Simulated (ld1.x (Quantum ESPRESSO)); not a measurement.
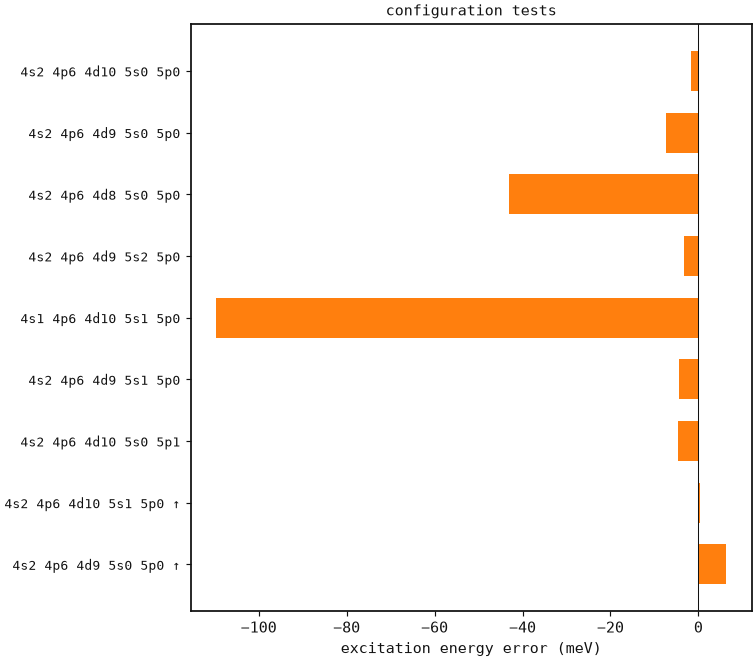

**Figure 1.** Errors, all-electron minus pseudo, of the energies of valence configurations relative to the unpolarised reference 4s2 4p6 4d10 5s1 5p0. An arrow marks spin-polarised runs filled by Hund’s rule.

- Worst configuration: 4s1 4p6 4d10 5s1 5p0 (charge +1): the error is -110 meV on an all-electron energy of +102.09 eV relative to the reference, or 0.11 %.
- Configurations within 10 meV and within 50 meV: 7 and 8 of 9.
- Errors in meV: 4s2 4p6 4d10 5s0 5p0: -1.7; 4s2 4p6 4d9 5s0 5p0: -7.4; 4s2 4p6 4d8 5s0 5p0: -43; 4s2 4p6 4d9 5s2 5p0: -3.3; 4s1 4p6 4d10 5s1 5p0: -110; 4s2 4p6 4d9 5s1 5p0: -4.4; 4s2 4p6 4d10 5s0 5p1: -4.7; 4s2 4p6 4d10 5s1 5p0 ↑: +0.4; 4s2 4p6 4d9 5s0 5p0 ↑: +6.3. The s channel couldn't be tested for ghost states or cutoffs, since the overlap operator isn't positive definite there.

Ag: pseudopotential generation (part 1 of 2)

System: silver (Ag, Z = 47), core [Ar] 3d10, reference valence 4s2 4p6 4d10 5s1 5p0, valence charge 19.
Method: ultrasoft potential, LDA (PZ), scalar-relativistic, made with ld1.x (Quantum ESPRESSO) 7.5.

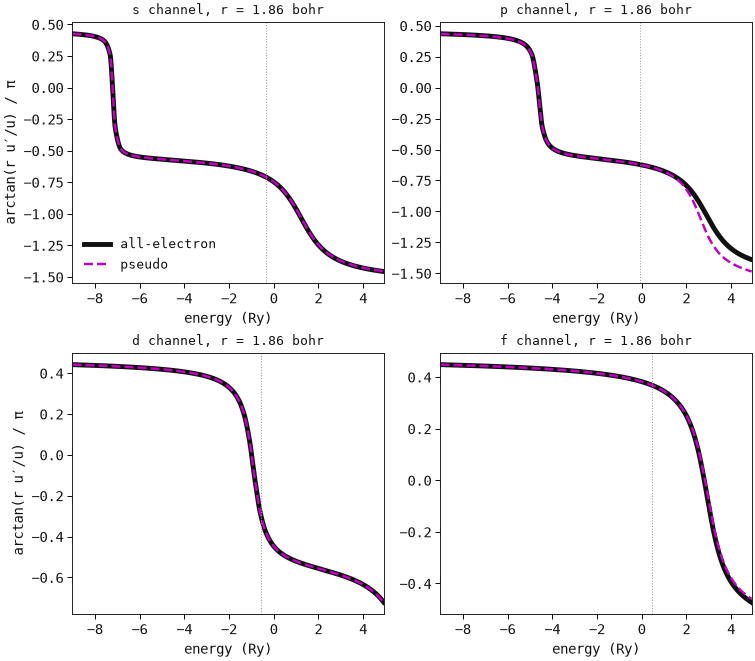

**Figure 2.** Unwrapped phase arctan(r u′/u) in units of π against energy, all-electron (solid) and pseudo (dashed); the pseudo phase is matched to the all-electron one at the reference energy. Here u = r R(r). The dotted line marks the reference energy of the channel.

- Poles, where the radial function vanishes at the test radius: s: all-electron at -6.8 Ry, pseudo at -6.8 Ry; p: all-electron at -3.9 Ry, pseudo at -3.9 Ry; d: all-electron at 0.6 Ry, pseudo at 0.6 Ry; f: all-electron at no energy in the range, pseudo at no energy in the range.
- First channel to depart above its reference energy: the p channel: its phase error passes 0.05 rad 1.7 Ry above its reference energy, against 2.4 Ry for f.
- Range over which the phases agree within 0.05 rad: s: over the whole range drawn; p: up to about 1.7 Ry; d: over the whole range drawn; f: up to about 2.8 Ry.

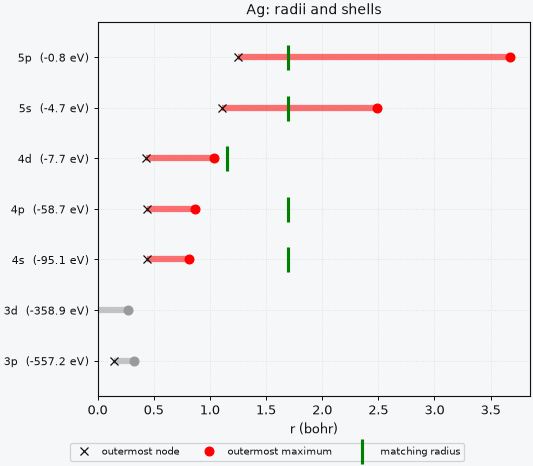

**Figure 3.** Outer shells of the all-electron reference atom: each bar runs from the outermost node (or the nucleus) to the outermost maximum of u(r); the tick is the radius chosen for the pseudo-wave. Shells without a tick have no pseudo-wave of their own. Levels, nodes and maxima are from ld1.x, scalar-relativistic.

- Radii against the shells: 4s: 1.70 bohr, outside the maximum; 4p: 1.70 bohr, outside the maximum; 4d: 1.15 bohr, outside the maximum; 5s: 1.70 bohr, between node and maximum; 5p: 1.70 bohr, between node and maximum.

These pictures come from the run below.

### Input file
```
 &input
   title='Ag', zed=47., rel=1, dft='PZ', iswitch=3,
   config='[Kr] 4d10 4f-2 5s1 5p0',
   nld=4, rlderiv=1.85, eminld=-9.0, emaxld=5.0, deld=0.04
 /
 &inputp
   pseudotype=3, tm=.true., lloc=-1, rcloc=1.70,
   nlcc=.false.,
   which_augfun='PSQ', rmatch_augfun_nc=.true.,
   file_pseudopw='Ag.UPF', file_wfcaegen='ae.wfc', file_wfcncgen='nc.wfc', file_beta='beta', file_chi='chi', file_wfcusgen='us.wfc'
 /
7
4S  1  0   2.00   0.00  1.25  1.70  0.0
5S  2  0   1.00   0.00  1.25  1.70  0.0
4P  2  1   6.00   0.00  1.60  1.70  0.0
5P  3  1   0.00   0.00  1.60  1.70  0.0
4D  3  2  10.00   0.00  0.95  1.15  0.0
4D  3  2   0.00   0.15  0.95  1.15  0.0
4F  4  3  -2.00   0.45  1.40  1.50  0.0
 &test
   configts(1)='4s2 4p6 4d10 5s1 5p0'
 /
```

### Input of the test run
```
 &input
   title='Ag', zed=47., rel=1, dft='PZ', iswitch=2,
   config='[Kr] 4d10 4f-2 5s1 5p0'
 /
 &test
   file_pseudo='Ag.UPF', nconf=10,
   configts(1)='4s2 4p6 4d10 5s1 5p0',
   configts(2)='4s2 4p6 4d10 5s0 5p0',
   configts(3)='4s2 4p6 4d9 5s0 5p0',
   configts(4)='4s2 4p6 4d8 5s0 5p0',
   configts(5)='4s2 4p6 4d9 5s2 5p0',
   configts(6)='4s1 4p6 4d10 5s1 5p0',
   configts(7)='4s2 4p6 4d9 5s1 5p0',
   configts(8)='4s2 4p6 4d10 5s0 5p1',
   configts(9)='4s2 4p6 4d10 5s1 5p0', lsdts(9)=1,
   configts(10)='4s2 4p6 4d9 5s0 5p0', lsdts(10)=1
 /
```

Command:
```bash
ld1.x < Ag.in > Ag.out
```

### Log
```
     Program LD1 v.7.5

     !!!!!!!!!!!!!!!!!!! WARNING !!!!!!!!!!!!!!!!!!!!!!!
     Message from routine ld1_readin:
     US requires at least two energies per channel 4F
     !!!!!!!!!!!!!!!!!!!!!!!!!!!!!!!!!!!!!!!!!!!!!!!!!!!
     --------------------------- All-electron run ----------------------------

     Ag
     scalar relativistic calculation

     atomic number is 47.00
     dft =PZ   lsd =0 sic =0 latt =0  beta=0.20 tr2=1.0E-14
     Exchange-correlation= PZ
                           (   1   1   0   0   0   0   0)
     mesh =1237 r(mesh) =  99.46963 a.u. xmin = -7.00 dx = 0.01250
     1 Ry =  13.60569312 eV, c = 137.03599908

     n l     nl                  e(Ry)          e(Ha)          e(eV)
     1 0     1S 1( 2.00)     -1859.4430      -929.7215    -25299.0107
     2 0     2S 1( 2.00)      -273.8453      -136.9226     -3725.8549
     2 1     2P 1( 6.00)      -245.7942      -122.8971     -3344.2009
     3 0     3S 1( 2.00)       -50.1688       -25.0844      -682.5811
     3 1     3P 1( 6.00)       -40.9552       -20.4776      -557.2232
     4 0     4S 1( 2.00)        -6.9881        -3.4940       -95.0778
     4 1     4P 1( 6.00)        -4.3120        -2.1560       -58.6672
     3 2     3D 1(10.00)       -26.3791       -13.1895      -358.9056
     4 2     4D 1(10.00)        -0.5631        -0.2816        -7.6619
     5 0     5S 1( 1.00)        -0.3469        -0.1734        -4.7197
     5 1     5P 1( 0.00)        -0.0622        -0.0311        -0.8460

     final scf error:  8.3E-15 reached in  23 iterations

     Etot =  -10622.264787 Ry,   -5311.132394 Ha, -144523.274964 eV

     Ekin =   11032.502409 Ry,    5516.251205 Ha,  150104.842159 eV
     Encl =  -25685.709504 Ry,  -12842.854752 Ha, -349471.881153 eV
     Eh   =    4319.191280 Ry,    2159.595640 Ha,   58765.591092 eV
     Exc  =    -288.248972 Ry,    -144.124486 Ha,   -3921.827063 eV

     normalization and overlap integrals

     s(1S/1S) =  1.000000  <r> =   0.0311  <r2> =    0.0013  r(max) =   0.0202
     s(2S/2S) =  1.000000  <r> =   0.1351  <r2> =    0.0215  r(max) =   0.1136
     s(2P/2P) =  1.000000  <r> =   0.1177  <r2> =    0.0169  r(max) =   0.0907
     s(3S/3S) =  1.000000  <r> =   0.3692  <r2> =    0.1559  r(max) =   0.3328
     s(3P/3P) =  1.000000  <r> =   0.3681  <r2> =    0.1574  r(max) =   0.3246
     s(4S/4S) =  1.000000  <r> =   0.9111  <r2> =    0.9421  r(max) =   0.8186
     s(4P/4P) =  1.000000  <r> =   1.0003  <r2> =    1.1495  r(max) =   0.8714
     s(3D/3D) =  1.000000  <r> =   0.3460  <r2> =    0.1427  r(max) =   0.2725
     s(4D/4D) =  1.000000  <r> =   1.4215  <r2> =    2.5216  r(max) =   1.0381
     s(5S/5S) =  1.000000  <r> =   3.1080  <r2> =   11.2353  r(max) =   2.4902
     s(5P/5P) =  1.000000  <r> =   4.9934  <r2> =   30.3767  r(max) =   3.6688

     ------------------------ End of All-electron run ------------------------

     --------------------- Generating US pseudopotential ---------------------

      Generating local potential from pseudized AE potential:
      Matching radius rcloc =   1.7000

      Local pseudo, rcloc= 1.690 Estimated cut-off energy=     8.87 Ry
      Wfc-us  4S rcutus= 1.690  Estimated cut-off energy=    19.92 Ry
      Wfc-us  5S rcutus= 1.690  Estimated cut-off energy=    40.57 Ry
      Wfc-us  4P rcutus= 1.690  Estimated cut-off energy=    30.15 Ry
      Wfc-us  5P rcutus= 1.690  Estimated cut-off energy=    56.10 Ry
      Wfc-us  4D rcutus= 1.162  Estimated cut-off energy=    83.21 Ry
      Wfc-us  4D rcutus= 1.162  Estimated cut-off energy=    84.78 Ry
      Wfc-us  4F rcutus= 1.492  Estimated cut-off energy=    64.06 Ry

     Q pseudized with Bessel functions
     Expected ecutrho=     528.7911 due to l1=  2   l2=  3

     ------------------- End of pseudopotential generation -------------------

     --------------------------- All-electron run ----------------------------

     Ag
     scalar relativistic calculation

     atomic number is 47.00
     dft =PZ   lsd =0 sic =0 latt =0  beta=0.20 tr2=1.0E-14
     Exchange-correlation= PZ
                           (   1   1   0   0   0   0   0)
     mesh =1237 r(mesh) =  99.46963 a.u. xmin = -7.00 dx = 0.01250
     1 Ry =  13.60569312 eV, c = 137.03599908

     n l     nl                  e(Ry)          e(Ha)          e(eV)
     1 0     1S 1( 2.00)     -1859.4430      -929.7215    -25299.0107
     2 0     2S 1( 2.00)      -273.8453      -136.9226     -3725.8549
     2 1     2P 1( 6.00)      -245.7942      -122.8971     -3344.2009
     3 0     3S 1( 2.00)       -50.1688       -25.0844      -682.5811
     3 1     3P 1( 6.00)       -40.9552       -20.4776      -557.2232
     4 0     4S 1( 2.00)        -6.9881        -3.4940       -95.0778
     4 1     4P 1( 6.00)        -4.3120        -2.1560       -58.6672
     3 2     3D 1(10.00)       -26.3791       -13.1895      -358.9056
     4 2     4D 1(10.00)        -0.5631        -0.2816        -7.6619
     5 0     5S 1( 1.00)        -0.3469        -0.1734        -4.7197
     5 1     5P 1( 0.00)        -0.0622        -0.0311        -0.8460

     final scf error:  8.3E-15 reached in  23 iterations

     Etot =  -10622.264787 Ry,   -5311.132394 Ha, -144523.274964 eV

     Ekin =   11032.502409 Ry,    5516.251205 Ha,  150104.842159 eV
     Encl =  -25685.709504 Ry,  -12842.854752 Ha, -349471.881153 eV
     Eh   =    4319.191280 Ry,    2159.595640 Ha,   58765.591092 eV
     Exc  =    -288.248972 Ry,    -144.124486 Ha,   -3921.827063 eV

     normalization and overlap integrals

     s(1S/1S) =  1.000000  <r> =   0.0311  <r2> =    0.0013  r(max) =   0.0202
     s(2S/2S) =  1.000000  <r> =   0.1351  <r2> =    0.0215  r(max) =   0.1136
     s(2P/2P) =  1.000000  <r> =   0.1177  <r2> =    0.0169  r(max) =   0.0907
     s(3S/3S) =  1.000000  <r> =   0.3692  <r2> =    0.1559  r(max) =   0.3328
     s(3P/3P) =  1.000000  <r> =   0.3681  <r2> =    0.1574  r(max) =   0.3246
     s(4S/4S) =  1.000000  <r> =   0.9111  <r2> =    0.9421  r(max) =   0.8186
     s(4P/4P) =  1.000000  <r> =   1.0003  <r2> =    1.1495  r(max) =   0.8714
     s(3D/3D) =  1.000000  <r> =   0.3460  <r2> =    0.1427  r(max) =   0.2725
     s(4D/4D) =  1.000000  <r> =   1.4215  <r2> =    2.5216  r(max) =   1.0381
     s(5S/5S) =  1.000000  <r> =   3.1080  <r2> =   11.2353  r(max) =   2.4902
     s(5P/5P) =  1.000000  <r> =   4.9934  <r2> =   30.3767  r(max) =   3.6688

     ------------------------ End of All-electron run ------------------------

     Computing logarithmic derivative in   1.85637
     Computing logarithmic derivative in   1.85637
     Computing the partial wave expansion
     R is outside the sphere for l=    0 j= 0.00
     R is outside the sphere for l=    0 j= 0.00
     R is outside the sphere for l=    1 j= 0.00
     R is outside the sphere for l=    1 j= 0.00
     R is outside the sphere for l=    2 j= 0.00
     R is outside the sphere for l=    2 j= 0.00
     R is outside the sphere for l=    3 j= 0.00

     ---------------------- Testing the pseudopotential ----------------------

     Ag
     scalar relativistic calculation

     atomic number is 47.00   valence charge is 19.00
     dft =PZ   lsd =0 sic =0 latt =0  beta=0.20 tr2=1.0E-14
     mesh =1237 r(mesh) =  99.46963 xmin = -7.00 dx = 0.01250

     n l     nl             e AE (Ry)        e PS (Ry)    De AE-PS (Ry)
     1 0     4S   1( 2.00)       -6.98809       -6.98807       -0.00003
     2 1     4P   1( 6.00)       -4.31196       -4.31193       -0.00002
     3 2     4D   1(10.00)       -0.56314       -0.56313       -0.00001
     2 0     5S   1( 1.00)       -0.34689       -0.34689       -0.00000
     3 1     5P   1( 0.00)       -0.06218       -0.06218       -0.00000

     eps = 3.6E-17  iter =  6

     Etot =  -10622.264787 Ry,   -5311.132394 Ha, -144523.274964 eV
     Etotps =  -296.056698 Ry,    -148.028349 Ha,   -4028.056585 eV

     Ekin =     102.003707 Ry,      51.001854 Ha,    1387.831136 eV
     Encl =    -606.968567 Ry,    -303.484283 Ha,   -8258.228055 eV
     Ehrt =     258.819309 Ry,     129.409655 Ha,    3521.416098 eV
     Ecxc =     -27.359791 Ry,     -13.679895 Ha,    -372.248920 eV
     Epseu=     -22.551357 Ry,     -11.275679 Ha,    -306.826844 eV

     ---------------------- End of pseudopotential test ----------------------
```

### Output of the test run (extracts)
```
     ---------------------- Testing the pseudopotential ----------------------

     Ag
     scalar relativistic calculation

     atomic number is 47.00   valence charge is 19.00
     dft =PZ   lsd =0 sic =0 latt =0  beta=0.20 tr2=1.0E-14
     mesh =1237 r(mesh) =  99.46963 xmin = -7.00 dx = 0.01250

     n l     nl             e AE (Ry)        e PS (Ry)    De AE-PS (Ry)
     1 0     4S   1( 2.00)       -6.98809       -6.98807       -0.00003
     2 1     4P   1( 6.00)       -4.31196       -4.31193       -0.00002
     3 2     4D   1(10.00)       -0.56314       -0.56313       -0.00001
     2 0     5S   1( 1.00)       -0.34689       -0.34689       -0.00000
     3 1     5P   1( 0.00)       -0.06218       -0.06218       -0.00000

     eps = 6.7E-18  iter =  6

     Etot =  -10622.264787 Ry,   -5311.132394 Ha, -144523.274964 eV
     Etotps =  -296.056698 Ry,    -148.028349 Ha,   -4028.056584 eV

     Ekin =     102.003707 Ry,      51.001854 Ha,    1387.831137 eV
     Encl =    -606.968567 Ry,    -303.484283 Ha,   -8258.228056 eV
     Ehrt =     258.819309 Ry,     129.409655 Ha,    3521.416098 eV
     Ecxc =     -27.359791 Ry,     -13.679895 Ha,    -372.248920 eV
     Epseu=     -22.551357 Ry,     -11.275679 Ha,    -306.826844 eV

     ---------------------- End of pseudopotential test ----------------------

     ---------------------- Testing the pseudopotential ----------------------

     Ag
     scalar relativistic calculation

     atomic number is 47.00   valence charge is 19.00
     dft =PZ   lsd =0 sic =0 latt =0  beta=0.20 tr2=1.0E-14
     mesh =1237 r(mesh) =  99.46963 xmin = -7.00 dx = 0.01250

     n l     nl             e AE (Ry)        e PS (Ry)    De AE-PS (Ry)
     1 0     4S   1( 2.00)       -7.59726       -7.59685       -0.00041
     2 1     4P   1( 6.00)       -4.92331       -4.92262       -0.00069
     3 2     4D   1(10.00)       -1.17004       -1.16996       -0.00008
     2 0     5S   1( 0.00)       -0.85449       -0.85455        0.00005
     3 1     5P   1( 0.00)       -0.47182       -0.47201        0.00019

     eps = 2.7E-15  iter =  9

     Etot =  -10621.669280 Ry,   -5310.834640 Ha, -144515.172680 eV
     Etotps =  -295.461065 Ry,    -147.730533 Ha,   -4019.952581 eV
     dEtot_ae =       0.595507 Ry
     dEtot_ps =       0.595633 Ry,   Delta E=      -0.000126 Ry

     Ekin =     100.246864 Ry,      50.123432 Ha,    1363.928073 eV
     Encl =    -595.455024 Ry,    -297.727512 Ha,   -8101.578326 eV
     Ehrt =     247.511732 Ry,     123.755866 Ha,    3367.568668 eV
     Ecxc =     -26.995225 Ry,     -13.497613 Ha,    -367.288753 eV
     Epseu=     -20.769412 Ry,     -10.384706 Ha,    -282.582243 eV

     ---------------------- End of pseudopotential test ----------------------

     ---------------------- Testing the pseudopotential ----------------------

     Ag
     scalar relativistic calculation

     atomic number is 47.00   valence charge is 19.00
     dft =PZ   lsd =0 sic =0 latt =0  beta=0.20 tr2=1.0E-14
     mesh =1237 r(mesh) =  99.46963 xmin = -7.00 dx = 0.01250

     n l     nl             e AE (Ry)        e PS (Ry)    De AE-PS (Ry)
     1 0     4S   1( 2.00)       -8.64700       -8.65033        0.00333
     2 1     4P   1( 6.00)       -5.96095       -5.96537        0.00442
     3 2     4D   1( 9.00)       -2.14230       -2.14320        0.00090
     2 0     5S   1( 0.00)       -1.55325       -1.55332        0.00007
     3 1     5P   1( 0.00)       -1.06460       -1.06340       -0.00120

     eps = 9.0E-15  iter =  9

     Etot =  -10620.024170 Ry,   -5310.012085 Ha, -144492.789810 eV
     Etotps =  -293.815538 Ry,    -146.907769 Ha,   -3997.564042 eV
     dEtot_ae =       2.240618 Ry
     dEtot_ps =       2.241160 Ry,   Delta E=      -0.000543 Ry

     Ekin =      98.616239 Ry,      49.308120 Ha,    1341.742290 eV
     Encl =    -575.173759 Ry,    -287.586880 Ha,   -7825.637658 eV
     Ehrt =     229.607822 Ry,     114.803911 Ha,    3123.973569 eV
     Ecxc =     -26.010846 Ry,     -13.005423 Ha,    -353.895583 eV
     Epseu=     -20.854995 Ry,     -10.427497 Ha,    -283.746660 eV

     ---------------------- End of pseudopotential test ----------------------

     ---------------------- Testing the pseudopotential ----------------------

     Ag
     scalar relativistic calculation

     atomic number is 47.00   valence charge is 19.00
     dft =PZ   lsd =0 sic =0 latt =0  beta=0.20 tr2=1.0E-14
     mesh =1237 r(mesh) =  99.46963 xmin = -7.00 dx = 0.01250

     n l     nl             e AE (Ry)        e PS (Ry)    De AE-PS (Ry)
     1 0     4S   1( 2.00)       -9.82719       -9.83839        0.01120  !
     2 1     4P   1( 6.00)       -7.12369       -7.13812        0.01443  !
     3 2     4D   1( 8.00)       -3.23155       -3.23577        0.00422
     2 0     5S   1( 0.00)       -2.33385       -2.33440        0.00055
     3 1     5P   1( 0.00)       -1.75179       -1.74766       -0.00414

     eps = 2.4E-15  iter = 10

     Etot =  -10617.346336 Ry,   -5308.673168 Ha, -144456.356023 eV
     Etotps =  -291.135073 Ry,    -145.567536 Ha,   -3961.094458 eV
     dEtot_ae =       4.918451 Ry
     dEtot_ps =       4.921625 Ry,   Delta E=      -0.003174 Ry

     Ekin =      96.230757 Ry,      48.115379 Ha,    1309.286155 eV
     Encl =    -552.202117 Ry,    -276.101059 Ha,   -7513.092552 eV
     Ehrt =     210.556241 Ry,     105.278121 Ha,    2864.763601 eV
     Ecxc =     -24.853458 Ry,     -12.426729 Ha,    -338.148518 eV
     Epseu=     -20.866496 Ry,     -10.433248 Ha,    -283.903144 eV

     ---------------------- End of pseudopotential test ----------------------
```

(Continued in part 2.) Outcome of the run: generated.

Cost: the calculation behind this took 3.1 s of wall time on one thread (processor not recorded).
